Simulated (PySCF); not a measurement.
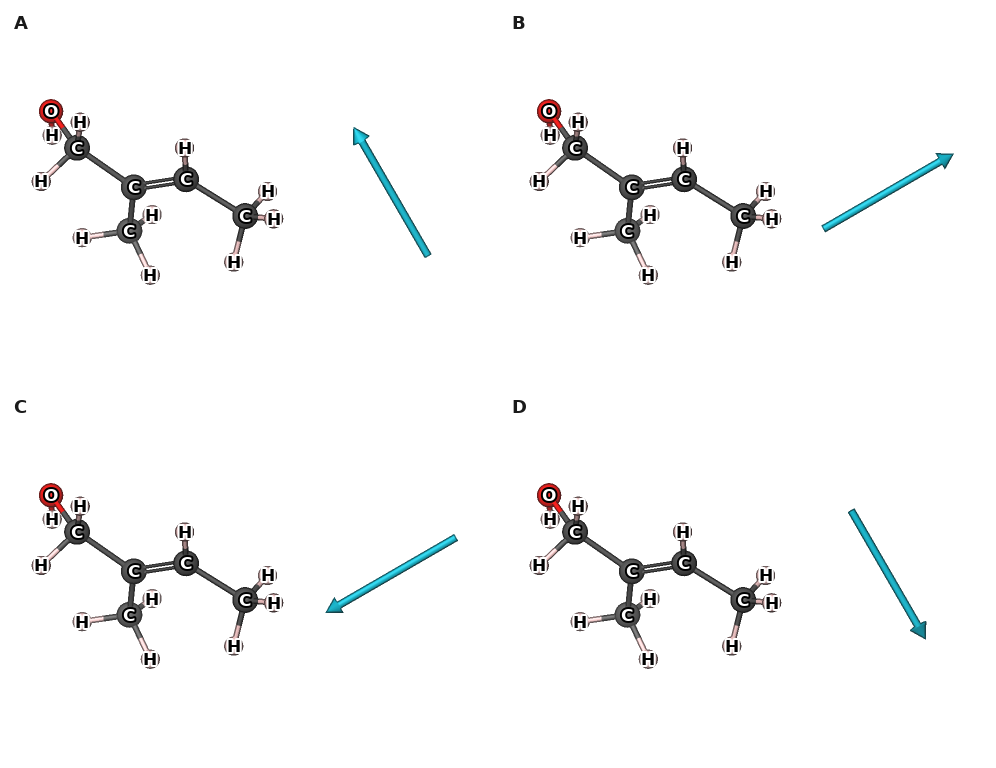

The same molecule four times, each with an arrow. Geometry: a frame of a GFN2-xTB molecular-dynamics simulation, not a minimum. Properties computed with PBE0/pcSseg-1, gas phase (PySCF 2.14.0).

> Which arrow points along the dipole moment, from the negative to the positive end?

D. The dipole moment is 2.13 D.

The PBE0/pcSseg-1 NMR shielding run behind this (16 atoms in its input) took 35 s of wall time on one thread (processor not recorded).
